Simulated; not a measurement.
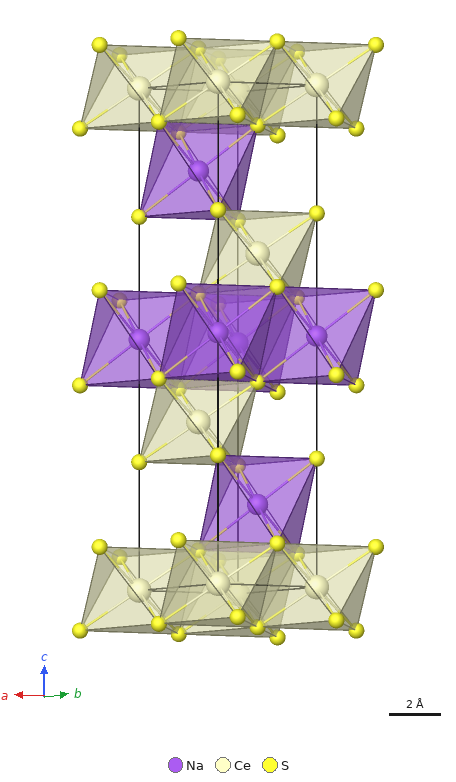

Fig. 1: The input geometry (polyhedral view of the cell 3 times as large as that of the calculation, set on its symmetry axes, seen at an oblique angle; polyhedra are completed across the faces of the cell).

## Geometry relaxation, with input and output: NaCeS2

The run: geometry relaxation of NaCeS2 (R-3m, 4 atoms in the cell). Method and program: DFT PBEsol, scalar-relativistic, plane waves, PAW.

The structure was built on a prototype by a generator; it need not be a known phase. The run did not end well. It belongs to a series of runs on one base structure; here: volume × 1.040.

What the program printed
```
basis.fft_grid_basis auto: the FFT boxes are laid along the combinations [[1, 0, -1], [0, 1, -1], [0, 0, 1]] of the cell's own vectors, 4.133, 4.133 and 7.071 Å long. The dense box has 30×30×48 points. Along the cell's own vectors, as sized, it would have 48×48×48, 2.56 times as many. Of the 12 symmetry operations that the crystal satisfies within crystal.symmetry.tolerance (time reversal apart; of a slab, those that keep its plane) the dense box along the cell's own vectors carries 12, and the one as laid loses 8 of those. basis.fft_grid_basis: typed keeps the cell's own vectors: state it where this run's energies or levels are differenced outside the engine with another run's, or held beside a run that keeps those vectors.
Ce: projections on atomic orbitals take those of the free atom [Kr 4d10] 4f1 5s2 5p6 5d1 6s2, of charge +0.00 (hamiltonian.pseudopotentials.projection_atoms); the dataset's partial waves leave at most 1.4e-5 of an orbital's norm unspanned inside its sphere
band count auto-derived: 27 (N_el = 33.0; filled up to band 17; 21 by the electrons, moments and atoms)
Engine: dft, aarch64-unknown-linux-gnu
Pseudopotentials: kind: paw
Pseudopotential: Na, paw, valence charge 9, recommended cutoff 420 eV (normal), Na.paw
Pseudopotential: Ce, paw, valence charge 12, recommended cutoff 420 eV (normal), Ce.paw
Pseudopotential: S, paw, valence charge 6, recommended cutoff 420 eV (normal), S.paw
Functional definition: PBEsol
  exchange = pbesol_x
  correlation = pbesol_c
Crystal: 4 atoms, lattice volume = 98.454 Å³
Basis set: ecut = 420 eV, 1901 PW (Γ), FFT grids on a1−a3, a2−a3, a3, exchange–correlation on 60×60×96 points (8 copies of the dense FFT grid, shifted against one another)
Bands: 27, of which v1, the nominal top of the filled ones, is band 17 counted from 1 (16 counted from 0)
Symmetry: 12 space group operations
Space group: R-3m (ITA 166), of the structure as read, at distance tolerance 4.6e-5 Å
Magnetic group: BNS 166.97 (UNI 1327), of the structure as read, at distance tolerance 4.6e-5 Å
k-points: 116 of 1000
Non-local potential: Na, projectors of the file, l = 0: 3, l = 1: 2, l = 2: 1
Non-local potential: Ce, projectors of the file, l = 0: 3, l = 1: 2, l = 2: 2, l = 3: 3
Non-local potential: S, projectors of the file, l = 0: 2, l = 1: 2, l = 2: 2
PAW form: soft (Blöchl's): semilocal exchange-correlation on the pseudo side does not see the compensation charge
PAW frozen core: Na, regenerated for the run's functional, and the local potential with it (the file was generated under x = pbe(κ = 0.804, μ = 0.2195149727645171), c = pbe(β = 0.06672455060314922))
PAW frozen core: Ce, regenerated for the run's functional, and the local potential with it (the file was generated under x = pbe(κ = 0.804, μ = 0.2195149727645171), c = pbe(β = 0.06672455060314922))
PAW frozen core: S, regenerated for the run's functional, and the local potential with it (the file was generated under x = pbe(κ = 0.804, μ = 0.2195149727645171), c = pbe(β = 0.06672455060314922))
PAW one-centre angular grid: Na, 110 points (default); XC on 64 Gauss nodes
PAW one-centre angular grid: Ce, 590 points (default); XC on 64 Gauss nodes
PAW one-centre angular grid: S, 110 points (default); XC on 64 Gauss nodes
Initial density: superposition of atomic densities (chi_scale 0.1, normalization cell, long waves kept (reshape's long-wave potential 0.00 eV rms))
Starting moments: Σ|m| = 0.97 μB on 1 of 4 sites
Initial wavefunctions: pseudopotential atomic-orbital guess
Functional: x = pbesol(κ = 0.804, μ = 0.12345679012345678), c = pbesol(β = 0.046)
SCF iter   1: F=—  HF=-9738.448125 eV  |F-HF|=—  |Δ(HF+E_count)|=         —  Δρ=5.93e-2 (↑4.10e-2 ↓5.93e-2)  dr2=3.91e0  dr2_m=2.49e-1  M=0.819 μB ∫|m|=0.835 μB  β_m=0.30  ethr=3.10e-3  ⟨swp⟩=5.9  Hψ=28765  notcnv=0
Mixer restart at iter 1: flushing history
preconditioner: auto → Kerker (q_TF=auto, 2.274 Å⁻¹)  [metal: Δε(μ)=0.000 eV  Ē_g=6.938 eV  σ=0.050 eV  W_gap=0.00  n_scr=22 (ndim 8)  ℏωp=15.4 eV  f_vac=0.001  D(μ)=6.97/eV (n_scr^D=84)]
spin=Collinear: Kerker preconditioning applied to the charge; magnetization (m = ρ↑ − ρ↓) channel mixes plain (no charge-response kernel on spin).
SCF iter   2: F=—  HF=-9737.689555 eV  |F-HF|=—  |Δ(HF+E_count)|=   7.59e-1  Δρ=4.28e-2 (↑2.44e-2 ↓4.28e-2)  dr2=1.64e0  dr2_m=1.44e-1  M=0.900 μB ∫|m|=0.922 μB  β_m=0.54  ethr=3.10e-3  ⟨swp⟩=3.0  Hψ=13844  notcnv=0  defer=571
SCF iter   3: F=—  HF=-9737.131559 eV  |F-HF|=—  |Δ(HF+E_count)|=   5.58e-1  Δρ=9.08e-3 (↑9.08e-3 ↓8.50e-3)  dr2=1.03e-1  dr2_m=3.69e-2  M=0.999 μB ∫|m|=1.055 μB  β_m=0.77  ethr=3.10e-3  ⟨swp⟩=4.1  Hψ=14028  notcnv=0  defer=567
SCF iter   4: F=—  HF=-9737.292874 eV  |F-HF|=—  |Δ(HF+E_count)|=   1.61e-1  Δρ=4.07e-3 (↑4.07e-3 ↓1.45e-3)  dr2=3.24e-2  dr2_m=4.39e-3  M=1.000 μB ∫|m|=1.079 μB  β_m=0.89  ethr=3.12e-4  ⟨swp⟩=4.1  Hψ=15425  notcnv=0  defer=605
SCF iter   5: F=—  HF=-9737.327682 eV  |F-HF|=—  |Δ(HF+E_count)|=   3.48e-2  Δρ=1.06e-3 (↑1.06e-3 ↓6.63e-4)  dr2=5.49e-3  dr2_m=1.60e-4  M=1.000 μB ∫|m|=1.087 μB  β_m=0.94  ethr=9.81e-5  ⟨swp⟩=3.0  Hψ=13284  notcnv=0  defer=610
SCF iter   6: F=—  HF=-9737.328449 eV  |F-HF|=—  |Δ(HF+E_count)|=   7.68e-4  Δρ=4.94e-4 (↑4.94e-4 ↓2.64e-4)  dr2=5.50e-4  dr2_m=4.49e-5  M=1.000 μB ∫|m|=1.088 μB  β_m=0.97  ethr=1.66e-5  ⟨swp⟩=2.1  Hψ=12564  notcnv=0  defer=622
SCF iter   7: F=—  HF=-9737.328703 eV  |F-HF|=—  |Δ(HF+E_count)|=   2.53e-4  Δρ=2.51e-4 (↑2.51e-4 ↓1.33e-4)  dr2=1.38e-4  dr2_m=1.05e-5  M=1.000 μB ∫|m|=1.088 μB  β_m=0.99  ethr=1.67e-6  ⟨swp⟩=2.0  Hψ=11685  notcnv=0  defer=616
SCF iter   8: F=—  HF=-9737.328826 eV  |F-HF|=—  |Δ(HF+E_count)|=   1.23e-4  Δρ=1.16e-4 (↑1.16e-4 ↓6.78e-5)  dr2=1.61e-5  dr2_m=2.74e-6  M=1.000 μB ∫|m|=1.087 μB  β_m=0.99  ethr=4.20e-7  ⟨swp⟩=2.4  Hψ=11868  notcnv=0  defer=617
SCF iter   9: F=—  HF=-9737.329015 eV  |F-HF|=—  |Δ(HF+E_count)|=   1.89e-4  Δρ=3.85e-5 (↑3.85e-5 ↓2.32e-5)  dr2=2.92e-6  dr2_m=2.80e-7  M=1.000 μB ∫|m|=1.087 μB  β_m=1.00  ethr=4.87e-8  ⟨swp⟩=2.9  Hψ=10637  notcnv=0  defer=617
SCF iter  10: F=—  HF=-9737.329018 eV  |F-HF|=—  |Δ(HF+E_count)|=   3.41e-6  Δρ=2.48e-5 (↑2.48e-5 ↓1.01e-5)  dr2=7.95e-7  dr2_m=1.06e-7  M=1.000 μB ∫|m|=1.087 μB  β_m=1.00  ethr=8.84e-9  ⟨swp⟩=2.1  Hψ=10121  notcnv=0  defer=617
SCF iter  11: F=—  HF=-9737.329020 eV  |F-HF|=—  |Δ(HF+E_count)|=   1.65e-6  Δρ=1.30e-5 (↑1.30e-5 ↓4.25e-6)  dr2=4.32e-7  dr2_m=2.89e-8  M=1.000 μB ∫|m|=1.087 μB  β_m=1.00  ethr=2.41e-9  ⟨swp⟩=2.0  Hψ=9859  notcnv=0  defer=617
SCF iter  12: F=—  HF=-9737.329020 eV  |F-HF|=—  |Δ(HF+E_count)|=   5.44e-8  Δρ=8.73e-6 (↑8.73e-6 ↓2.41e-6)  dr2=1.82e-7  dr2_m=1.23e-8  M=1.000 μB ∫|m|=1.087 μB  β_m=1.00  ethr=1.31e-9  ⟨swp⟩=2.1  Hψ=9999  notcnv=0  defer=617
SCF iter  13: F=—  HF=-9737.329020 eV  |F-HF|=—  |Δ(HF+E_count)|=   1.35e-7  Δρ=1.52e-6 (↑1.52e-6 ↓9.74e-7)  dr2=1.38e-8  dr2_m=4.21e-10  M=1.000 μB ∫|m|=1.087 μB  β_m=1.00  ethr=5.51e-10  ⟨swp⟩=2.0  Hψ=9978  notcnv=0  defer=617
SCF iter  14: F=-9737.329020 eV  HF=-9737.329020 eV  |F-HF|=7.02e-9  |Δ(HF+E_count)|=   3.57e-9  Δρ=2.39e-6 (↑2.39e-6 ↓5.26e-7)  dr2=8.55e-9  dr2_m=8.49e-10  M=1.000 μB ∫|m|=1.087 μB  ethr=4.17e-11  ⟨swp⟩=7.9  Hψ=26753  notcnv=0
SCF 1 converged in 14 iterations: F = -9737.329020 eV  dr2 = 8.55e-9
  greatest PAW one-centre occupation: 0.999 electrons in one spin orbital (limit 2), on the Na atom at site 0 (counted from 0), in its partial waves of l = 0
relax step   1: F+E_penalty+E_count = -9737.32901998 eV  Δ(F+E_penalty+E_count) = +0.000e0 eV  max|allowed force component| = 2.026e-1 eV/Å  Δτ_max = 0.0000 Å  P = -2.044 GPa  Ω = 98.454 Å³  fix = [volume]  reactions: volume -2.044 GPa  (14 SCF iters, dr2 threshold 1.00e-7 eV, accepted)
```

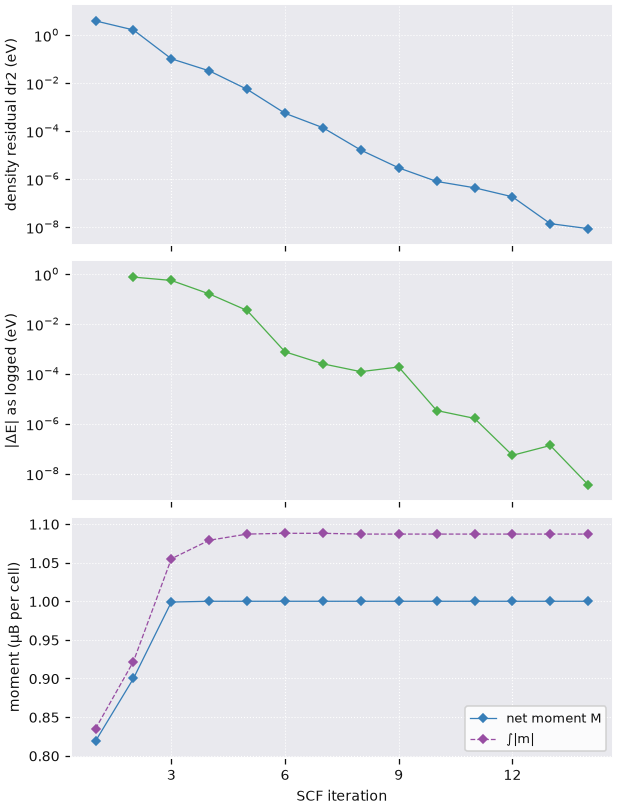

Fig. 2: Convergence of the self-consistent field: density residual dr2, size of the energy change and magnetic moment against the SCF iteration. The run ended after 14 iterations. The net moment goes from 0.8 to 1.0 μB per cell.

```
Step cancelled. What follows is not a result of the run: it is the report of the last solve that finished, which converged after 14 SCF iterations.
Magnetization: 1.0000 μB (17.0000 up, 16.0000 down)
Absolute magnetization: 1.0870 μB (∫|ρ↑−ρ↓|, with the PAW one-centre terms)
Spin contamination: 0.0035 ħ² per cell (⟨S²⟩ above its minimum at these occupations)
Per-site moments (μB) at R_I (Å): [(-0.0003652744568212507, 1.2273362454754808), (0.9103842244341014, 1.1738108193214376), (-0.018051784911736465, 1.1738108193214376), (-0.018051784911736587, 1.1738108193214378)]
Free energy (F): -9737.329020 eV
Harris-Foulkes:  -9737.329020 eV  (|F-HF|=7.02e-9)
Internal energy: -9737.322466 eV  (E = F + TS)
E sigma→0 (E₀):  -9737.325743 eV
Entropy (-TS):   -0.006554 eV (-1.639 meV/atom)
Fermi energy:    7.897955 eV
--- Per-component energies (eV) ---
  E_band       = -257.225913
  E_kinetic    = 702.505871
  E_local      = -2020.761094  (includes V_loc(G=0)·N_el)
  E_nonlocal   = 138.126091
  E_hartree    = 705.210227
  E_xc         = -451.703887
  E_vxc        = -470.633448  (∫ρ·V_xc dr)
  E_paw        = -6813.181361  (= ΣΔE_a)
  E_vpaw       = -16.881566  (= ΣTr[D̂ρ^β])
  E_aug_tail   = -0.000033  (compensation charges beyond the density's cutoff)
  E_ewald      = -1997.923167
  E_core_change = 0.404888  (= ΣΔE_core)
  E_smearing   = -0.006554  (= −TS)
  E_closure    = 0.000000  (closes the sum)
  Σ components = -9737.329020   (vs F -9737.329020, Δ=0.00e0)
--- Forces (eV/Å), atoms counted from 1 ---
  atom   1  Na    -0.00000000     0.00000000    -0.00000000
  atom   2  Ce     0.00000000     0.00000000     0.00000000
  atom   3  S     -0.00000000    -0.00000000     0.20256672
  atom   4  S      0.00000000     0.00000000    -0.20256672
  max |Σ_I F_I| component: 2.78e-17 eV/Å
--- Stress (GPa, compression-positive) ---
       -2.149570       0.000000      -0.000000
        0.000000      -2.149570      -0.000000
       -0.000000      -0.000000      -1.831410
  P = ⅓ Tr σ = -2.0435 GPa (-20.435 kbar)
--- Band table (eV; the first three rows and the last of 232) ---
  k-point 0 ↑: bands = ["-44.2467", "-27.1402", "-16.3338", "-16.3265", "-16.3265", "-10.2693", "-9.7946", "-9.7946", "-5.2748", "-4.2268", "2.9127", "4.1482", "4.1482", "5.4064", "5.4710", "5.4710", "7.7865", "8.2262", "8.2262", "8.3795", "8.5428", "8.5428", "8.6564", "9.2943", "9.2943", "9.7009", "9.9887"]
  k-point 1 ↑: bands = ["-44.2466", "-27.1366", "-16.3335", "-16.3276", "-16.3267", "-10.2477", "-9.8697", "-9.8062", "-5.1765", "-4.2829", "3.0352", "4.0852", "4.1852", "5.1766", "5.4161", "5.4662", "7.7840", "8.2036", "8.2140", "8.3438", "8.3754", "8.4576", "8.5886", "9.2959", "9.5883", "9.9584", "10.2184"]
  k-point 2 ↑: bands = ["-44.2466", "-27.1270", "-16.3327", "-16.3306", "-16.3274", "-10.1934", "-10.0502", "-9.8364", "-4.9474", "-4.4079", "3.3130", "4.0641", "4.2583", "4.5337", "5.3107", "5.4721", "7.7863", "8.1192", "8.1459", "8.2316", "8.2847", "8.4228", "8.4465", "9.1437", "10.1614", "10.1976", "10.8154"]
  k-point 115 ↓: bands = ["-44.2468", "-26.6957", "-16.3338", "-16.3267", "-16.3267", "-9.9566", "-9.4427", "-9.4427", "-5.1160", "-4.3877", "3.8111", "4.2294", "4.2391", "4.2391", "5.4365", "5.4365", "8.6207", "8.6207", "8.7445", "8.7751", "8.9462", "9.1519", "9.1519", "9.5760", "9.5760", "9.7041", "11.5418"]
End of that report.
Error: SIGTERM received: cancelled by the caller after 1 completed ionic steps
```

This output came from the following input.

The input
```yaml
crystal:
  lattice:
    - [2.0663111496, 1.1929852984, 6.6565812422]
    - [-2.0663111496, 1.1929852984, 6.6565812422]
    - [0.0, -2.3859705969, 6.6565812422]
  atoms:
    - { symbol: Na, position: [0.5, 0.5, 0.5] }
    - { symbol: Ce, position: [0.0, 0.0, 0.0], spin: 0.97 }
    - { symbol: S, position: [0.2556820789, 0.2556820789, 0.2556820789] }
    - { symbol: S, position: [0.7443179211, 0.7443179211, 0.7443179211] }
basis:
  ecutwfc: 420
  ecutrho_ratio: 4
kpoints:
  mp_grid: { grid: [10, 10, 10] }
hamiltonian:
  xc: pbesol
scf:
  occupations: { method: gaussian, width: 0.05 }
output:
  forces: true
  stress: true
  eigenvalues: true
  populations: true
magnetization:
  spin_polarized: true
relax:
  f_tol: 0.01
  max_steps: 40
  cell: { stress_tol: 0.1, fix: [volume] }
```

Run as:
```bash
dft run input.yaml --threads 4 --pin off --max-ram 4096MiB --backend cpu --events-out ev --progress --plain --runs-dir out
```

Outcome

| quantity | value |
| --- | --- |
| outcome | stopped at the time limit |
| space group (tolerance 0.01 Å) | R-3m (166) |
| hardware | 4 threads of an Arm (aarch64) CPU, shared host |
| wall time | 31 s (CPU time 2 min) |
| peak memory | 0.8 GiB |

The run was cut off by its time limit, so the output is incomplete.
